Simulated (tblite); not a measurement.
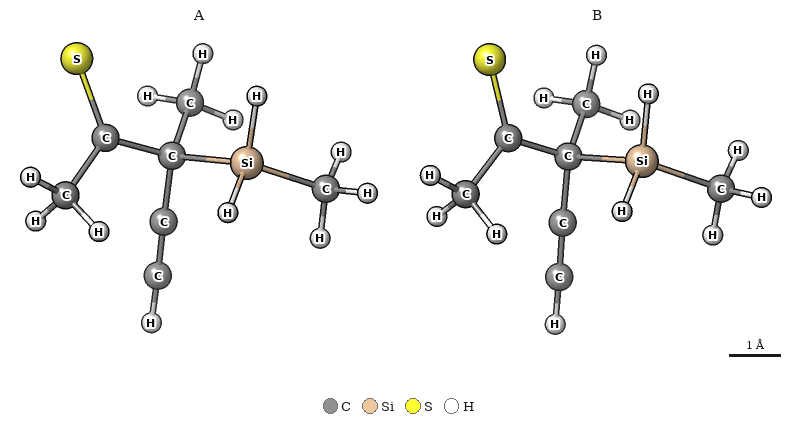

Two geometries of C₇H₁₂SSi, drawn at one scale. One is the start of a relaxation, the other its converged end. The picture is a ball-and-stick view, seen at a tilt.

These are results of tblite 0.8.0, GFN2-xTB geometry optimisation, gas phase, not measurements. 

Q: Which of the two is the end point?

A: Structure B is the relaxed one. Over 64 geometry steps the energy falls by 0.362 eV. The S atom moves most after the best rigid fit: 0.33 Å. Largest moves by element: S 0.33 Å, H 0.20 Å, C 0.15 Å, Si 0.07 Å. Among the contacts that change: C–C 1.568 → 1.479 Å, C–S 1.683 → 1.634 Å, C–C 1.485 → 1.444 Å, C–Si 1.854 → 1.893 Å. Among the angles between lasting bonds that change: Si–C–C 108.2° → 104.3°, C–C–C 106.8° → 110.0°, C–Si–H 109.5° → 112.5°. Cost: 1.1 s on 1 thread of Arm Neoverse N1, with other jobs on the host.
